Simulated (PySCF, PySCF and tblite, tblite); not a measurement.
# C₈H₁₃B: a path driven as a shift of bonds, and NMR exchange, part 2 of 2

PySCF and tblite. Atoms count from 0. The steps go on from the part before.

### 9 Shieldings, saddle of leg 1: revPBE/pcSseg-1 in cyclohexane

What the job is given:

```
{"job": {"kind": "nmr", "xc": "revPBE", "basis": "pcSseg-1", "solvent": "cyclohexane", "pop": false}, "charge": 0, "multiplicity": 1}
C     -1.365197     0.553184     1.126263
B     -1.023896    -0.401995    -0.096944
C     -1.990657    -1.643996    -0.347775
C     -0.228162     0.186898    -1.520392
C      0.217145     1.516774    -1.357281
C      1.231021     1.549293    -0.413593
C      1.494688     0.253947     0.025253
C      2.471672    -0.131651     1.078156
C      0.599177    -0.633648    -0.625205
H     -1.331899    -0.000467     2.064397
H     -2.378356     0.944144     1.043032
H     -0.697503     1.404680     1.230881
H     -1.696087    -2.268503    -1.188591
H     -3.012016    -1.314011    -0.534266
H     -2.040243    -2.287358     0.529994
H     -0.722340    -0.172450    -2.405842
H     -0.208019     2.374016    -1.849445
H      1.726302     2.435512    -0.057355
H      2.851797    -1.137164     0.909008
H      3.305151     0.567203     1.103132
H      1.989701    -0.115012     2.057249
H      0.807721    -1.679397    -0.770676
```

Output:

```text
coarse grid: 17840 points
cycle   1  E = -337.1482992819  dE =  9.488e-01  |g| = 7.698e-01  |ddm| = 4.337e+00
cycle   2  E = -336.9174224138  dE =  2.309e-01  |g| = 1.183e+00  |ddm| = 2.160e+00
cycle   3  E = -337.2949634923  dE = -3.775e-01  |g| = 2.515e-01  |ddm| = 1.614e+00
cycle   4  E = -337.3127828449  dE = -1.782e-02  |g| = 6.685e-02  |ddm| = 3.667e-01
cycle   5  E = -337.3139961228  dE = -1.213e-03  |g| = 2.072e-02  |ddm| = 9.295e-02
cycle   6  E = -337.3140935104  dE = -9.739e-05  |g| = 5.894e-03  |ddm| = 2.599e-02
cycle   7  E = -337.3140993683  dE = -5.858e-06  |g| = 3.418e-03  |ddm| = 8.248e-03
cycle   8  E = -337.3141025879  dE = -3.220e-06  |g| = 4.851e-04  |ddm| = 3.922e-03
final grid: 170712 points
cycle   9  E = -337.3689173058  dE = -8.635e-05  |g| = 1.552e-02  |ddm| = 6.960e-02
cycle  10  E = -337.3688359695  dE =  8.134e-05  |g| = 2.327e-02  |ddm| = 4.303e-02
cycle  11  E = -337.3689802191  dE = -1.442e-04  |g| = 3.008e-03  |ddm| = 2.831e-02
cycle  12  E = -337.3689826419  dE = -2.423e-06  |g| = 7.369e-04  |ddm| = 4.011e-03
cycle  13  E = -337.3689827769  dE = -1.350e-07  |g| = 2.870e-04  |ddm| = 1.047e-03
cycle  14  E = -337.3689827958  dE = -1.889e-08  |g| = 1.075e-04  |ddm| = 3.660e-04
cycle  15  E = -337.3689827987  dE = -2.825e-09  |g| = 3.908e-05  |ddm| = 1.495e-04
cycle  16  E = -337.3689827991  dE = -4.053e-10  |g| = 9.054e-06  |ddm| = 4.694e-05
converged SCF energy = -337.3689827991

GIAO shielding tensors (ppm)
atom      isotropic    diamagn.    paramagn.     s11        s22        s33       span
  0 C      180.431     248.524     -68.093    166.121    185.067    190.105     23.984
  1 B       43.014     189.317    -146.303    -36.482     58.152    107.373    143.855
  2 C      163.799     249.683     -85.884    139.346    168.897    183.154     43.808
  3 C       89.760     255.640    -165.880     44.340     73.069    151.872    107.532
  4 C       17.815     252.003    -234.189    -81.639    -15.077    150.160    231.799
  5 C       52.118     251.654    -199.537    -25.307     41.307    140.353    165.660
  6 C        3.702     259.447    -255.745    -87.206    -47.905    146.217    233.424
  7 C      161.644     245.805     -84.162    145.247    155.570    184.115     38.868
  8 C       88.195     253.202    -165.007     45.770     71.781    147.033    101.262
  9 H       32.136      31.315       0.821     28.561     29.826     38.021      9.460
 10 H       31.951      30.527       1.425     28.441     29.090     38.323      9.882
 11 H       31.962      32.292      -0.330     27.011     33.043     35.831      8.819
 12 H       30.925      31.901      -0.976     28.050     30.389     34.337      6.288
 13 H       31.341      30.008       1.333     27.909     28.995     37.117      9.208
 14 H       31.370      30.805       0.565     28.070     29.155     36.884      8.814
 15 H       26.236      33.501      -7.265     22.924     27.142     28.642      5.718
 16 H       23.989      32.087      -8.098     22.012     23.916     26.037      4.025
 17 H       24.982      33.808      -8.826     24.110     24.609     26.228      2.118
 18 H       29.269      29.098       0.171     24.338     28.906     34.562     10.225
 19 H       29.334      27.646       1.688     24.849     28.026     35.128     10.280
 20 H       29.399      29.721      -0.321     25.675     28.073     34.449      8.775
 21 H       26.365      35.137      -8.772     23.111     27.615     28.370      5.258
```

Run time: 34 s. Hardware: 1 thread of Arm Neoverse V1, shared host; peak memory 0.94 GiB.

This run: HOMO -5.75 eV, LUMO -2.17 eV; dipole 1.31 D.

### 10 Shieldings, end: revPBE/pcSseg-1 in cyclohexane

What the job is given:

```
{"job": {"kind": "nmr", "xc": "revPBE", "basis": "pcSseg-1", "solvent": "cyclohexane", "pop": false}, "charge": 0, "multiplicity": 1}
C     -1.396196     0.465884     1.123074
B     -1.011410    -0.594190     0.025014
C     -1.948790    -1.823964    -0.287629
C     -0.125392     0.466988    -1.870124
C      0.492905     1.655866    -1.740310
C      1.438318     1.586131    -0.661806
C      1.407068     0.352780    -0.114531
C      2.222537    -0.167754     1.016555
C      0.354851    -0.453604    -0.790502
H     -1.063469     0.111480     2.099977
H     -2.469008     0.625952     1.207968
H     -0.917326     1.430111     0.967781
H     -1.845204    -2.196339    -1.304645
H     -3.002383    -1.622431    -0.107341
H     -1.677320    -2.652002     0.368992
H     -0.868792     0.194501    -2.596266
H      0.339986     2.526615    -2.354324
H      2.074352     2.401182    -0.362389
H      2.769545    -1.061941     0.716649
H      2.936841     0.581886     1.348977
H      1.584457    -0.438089     1.857987
H      0.710320    -1.412595    -1.164098
```

Output:

```text
coarse grid: 17840 points
cycle   1  E = -337.1479353117  dE =  8.447e-01  |g| = 7.746e-01  |ddm| = 4.318e+00
cycle   2  E = -336.9721107095  dE =  1.758e-01  |g| = 1.109e+00  |ddm| = 1.964e+00
cycle   3  E = -337.3136934629  dE = -3.416e-01  |g| = 7.129e-02  |ddm| = 1.328e+00
cycle   4  E = -337.3144906456  dE = -7.972e-04  |g| = 4.279e-02  |ddm| = 1.326e-01
cycle   5  E = -337.3148714367  dE = -3.808e-04  |g| = 1.691e-02  |ddm| = 4.940e-02
cycle   6  E = -337.3149368600  dE = -6.542e-05  |g| = 6.600e-03  |ddm| = 2.202e-02
cycle   7  E = -337.3149484201  dE = -1.156e-05  |g| = 1.070e-03  |ddm| = 6.950e-03
cycle   8  E = -337.3149486781  dE = -2.580e-07  |g| = 4.923e-04  |ddm| = 1.595e-03
final grid: 170712 points
cycle   9  E = -337.3710679496  dE = -7.573e-05  |g| = 1.523e-02  |ddm| = 6.996e-02
cycle  10  E = -337.3709946923  dE =  7.326e-05  |g| = 2.248e-02  |ddm| = 3.828e-02
cycle  11  E = -337.3711284575  dE = -1.338e-04  |g| = 2.873e-03  |ddm| = 2.443e-02
cycle  12  E = -337.3711305811  dE = -2.124e-06  |g| = 6.143e-04  |ddm| = 3.204e-03
cycle  13  E = -337.3711306784  dE = -9.726e-08  |g| = 1.501e-04  |ddm| = 8.053e-04
cycle  14  E = -337.3711306835  dE = -5.174e-09  |g| = 4.827e-05  |ddm| = 1.915e-04
cycle  15  E = -337.3711306841  dE = -5.358e-10  |g| = 1.786e-05  |ddm| = 6.315e-05
converged SCF energy = -337.3711306841

GIAO shielding tensors (ppm)
atom      isotropic    diamagn.    paramagn.     s11        s22        s33       span
  0 C      175.300     251.679     -76.379    156.400    179.534    189.965     33.564
  1 B       17.561     190.837    -173.277    -49.618    -10.981    113.280    162.898
  2 C      166.283     251.490     -85.207    146.925    167.027    184.897     37.972
  3 C       60.633     256.626    -195.993    -30.137     65.610    146.426    176.563
  4 C       42.022     252.791    -210.768    -51.416     34.040    143.443    194.859
  5 C       50.019     249.705    -199.686    -34.357     53.056    131.359    165.716
  6 C       22.479     261.105    -238.626    -71.227     -6.197    144.859    216.086
  7 C      162.523     245.492     -82.969    147.608    155.846    184.114     36.506
  8 C      109.294     250.381    -141.087     81.436    112.108    134.337     52.901
  9 H       31.685      31.327       0.358     27.302     30.664     37.090      9.788
 10 H       31.264      30.909       0.355     27.548     29.170     37.074      9.526
 11 H       31.613      32.943      -1.330     26.209     33.431     35.199      8.990
 12 H       30.468      31.517      -1.049     27.150     30.002     34.253      7.103
 13 H       30.727      30.337       0.390     27.082     29.275     35.824      8.742
 14 H       31.032      30.279       0.753     28.093     28.740     36.263      8.171
 15 H       25.964      33.462      -7.498     23.926     26.306     27.661      3.734
 16 H       24.860      31.678      -6.817     23.536     23.961     27.084      3.548
 17 H       25.053      33.551      -8.498     23.794     24.128     27.236      3.442
 18 H       29.417      28.688       0.729     24.882     28.018     35.351     10.469
 19 H       29.457      28.863       0.594     25.120     28.205     35.045      9.925
 20 H       29.712      31.056      -1.344     25.201     29.689     34.246      9.046
 21 H       27.620      33.212      -5.592     23.993     28.019     30.847      6.854
```

Run time: 32 s. Hardware: 1 thread of Arm Neoverse V1, shared host; peak memory 0.94 GiB.

Key values: HOMO -5.06 eV, LUMO -1.58 eV; dipole 0.85 D.

### 11 Kinetics and line shapes

What the job is given:

```
{"job": {"smiles": "CB(C)C1C=CC(C)=C1", "charge": 0, "mult": 1, "motion": "shift", "what": "ring whizzing, 1,2-shift on cyclopentadiene", "atoms": [1, 3, 8], "drives": [{"terms": [["d", [1, 3], 1], ["d", [1, 8], -1]], "neg": true, "n": 14}], "study": "path", "level": {"kind": "nmr", "xc": "revPBE", "basis": "pcSseg-1", "solvent": "cyclohexane"}, "fields": [60, 90, 360], "first": 4, "seed": 302, "kind": "path"}, "charge": 0, "multiplicity": 1}
C     -1.701871     0.449146     1.032126
B     -1.433020    -0.372450    -0.282812
C     -2.338852    -1.602996    -0.676434
C     -0.233466     0.025388    -1.261852
C      0.165697     1.449792    -1.186924
C      1.283301     1.571395    -0.448827
C      1.737982     0.262192    -0.046803
C      2.966053     0.022881     0.764161
C      0.888765    -0.659773    -0.548023
H     -2.013024    -0.177511     1.865739
H     -2.520987     1.147976     0.856837
H     -0.848977     1.043486     1.351192
H     -1.781604    -2.396161    -1.171200
H     -3.093694    -1.275174    -1.392657
H     -2.874148    -2.040479     0.163026
H     -0.393765    -0.334435    -2.277153
H     -0.411605     2.243149    -1.626425
H      1.790507     2.485269    -0.191183
H      3.133103    -1.042625     0.903580
H      3.837427     0.454526     0.271991
H      2.870461     0.492643     1.743413
H      0.961307    -1.726852    -0.442815
```

Output:

```text
stationary points (kcal/mol above the start)
  n  kind          group   xTB      DFT    lowest mode
  0  minimum      C1       0.00     0.00      27.7
  1  saddle       C1       1.06     0.72     -67.1
  2  minimum      C1      -0.36    -0.44      23.8

GFN2-xTB energies: T/K, barrier G, reaction G (kcal/mol), k forward, k back (1/s)
 150.00     1.54    -0.39   1.76e+10   4.75e+09
 200.00     1.72    -0.40    5.5e+10   2.01e+10
 250.00     1.90    -0.41   1.14e+11      5e+10
 298.15     2.07    -0.42   1.88e+11   9.29e+10
 350.00     2.26    -0.43   2.83e+11   1.53e+11
 400.00     2.44    -0.43   3.85e+11   2.24e+11
 500.00     2.81    -0.44   6.16e+11   3.95e+11

revPBE/pcSseg-1 + D3(BJ), IEF-PCM cyclohexane energies: T/K, barrier G, reaction G (kcal/mol), k forward, k back (1/s)
 150.00     1.20    -0.47   5.55e+10   1.14e+10
 200.00     1.38    -0.48    1.3e+11   3.88e+10
 250.00     1.56    -0.49   2.28e+11   8.46e+10
 298.15     1.73    -0.50   3.35e+11   1.44e+11
 350.00     1.92    -0.51   4.63e+11   2.23e+11
 400.00     2.10    -0.51   5.94e+11   3.11e+11
 500.00     2.47    -0.52   8.71e+11   5.14e+11
```

Barriers by level (kcal/mol; entropies in cal/(mol K)). Zero-point and thermal terms come from xTB in every row. ΔG‡ leaves symmetry out; the rate counts one path; effective ΔG‡, where given, is the barrier that would give that rate by Eyring's equation alone:

| level | ΔE‡ | with zero-point | ΔH‡ | ΔS‡ | ΔG‡ (298 K) | ΔE of reaction | k at 298 K (1/s) | effective ΔG‡ |
| --- | --- | --- | --- | --- | --- | --- | --- | --- |
| GFN2-xTB | 1.06 | 1.12 | 0.46 | -5.4 | 2.07 | -0.36 | 1.9e+11 | 2.07 |
| revPBE/pcSseg-1 + D3(BJ), IEF-PCM cyclohexane | 0.72 | 0.78 | 0.12 | -5.4 | 1.73 | -0.44 | 3.4e+11 | 1.73 |

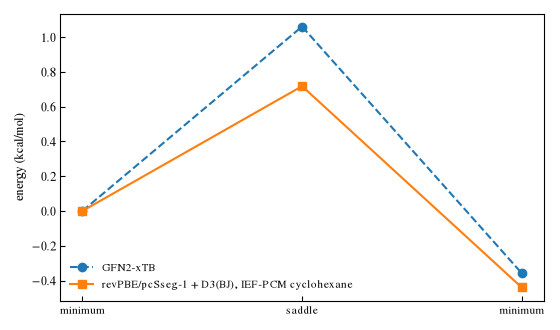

The xTB stationary points, at both levels.

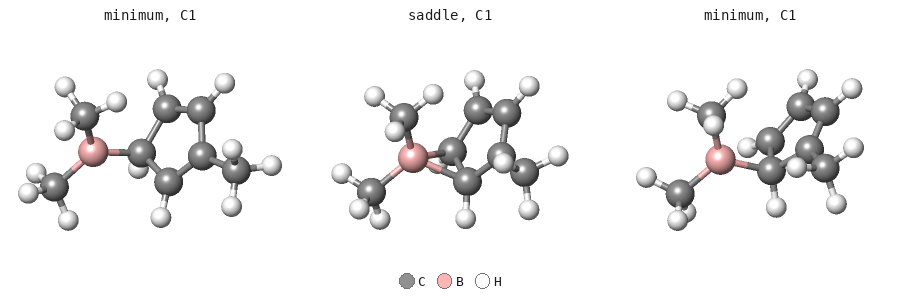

The stationary points in order.

Sites that the driver pairs across this motion, and where their lines would merge (no couplings; faster rotations or exchange between molecules can average them sooner):

| nucleus | sites: shielding (ppm) | proton frequency (MHz) | spread (Hz) | coalescence (K) | lines at 298 K |
| --- | --- | --- | --- | --- | --- |
| $^{13}$C | C3: 113.1; C3 (end): 60.6 | 360 | 4748 | below 40 | – |
| $^{13}$C | C8: 63.0; C8 (end): 109.3 | 360 | 4188 | below 40 | – |
| $^{13}$C | C6: 30.1; C6 (end): 22.5 | 360 | 690 | below 40 | – |
| $^{1}$H | H15: 27.52; H15 (end): 25.96 | 360 | 559 | below 40 | – |
| $^{13}$C | C4: 35.9; C4 (end): 42.0 | 360 | 555 | below 40 | – |
| $^{13}$C | C5: 44.3; C5 (end): 50.0 | 360 | 516 | below 40 | – |
| $^{1}$H | H21: 26.21; H21 (end): 27.62 | 360 | 508 | below 40 | – |
| $^{11}$B | B1: 18.6; B1 (end): 17.6 | 360 | 116 | below 40 | – |

Rows that set an atom against itself at the end compare its shielding in the two forms.

### 12 Summary of results

The summary covers parts 1 to 2.

| quantity | value |
| --- | --- |
| barrier (revPBE/pcSseg-1 + D3(BJ), IEF-PCM cyclohexane) | ΔE‡ 0.7, ΔG‡(298 K) 1.7 kcal/mol |
| barrier (GFN2-xTB) | ΔE‡ 1.1 kcal/mol |
| rate at 298 K | 3.4e+11 s⁻¹ |
| end of the path | -0.4 kcal/mol from the start |

What this shows: The barrier is 0.7 kcal/mol at the DFT level (xTB: 1.1); with thermal terms and the count of paths the DFT value gives a rate of 3.4e+11 s⁻¹ at 298 K. An error of 1.4 kcal/mol changes that rate tenfold.
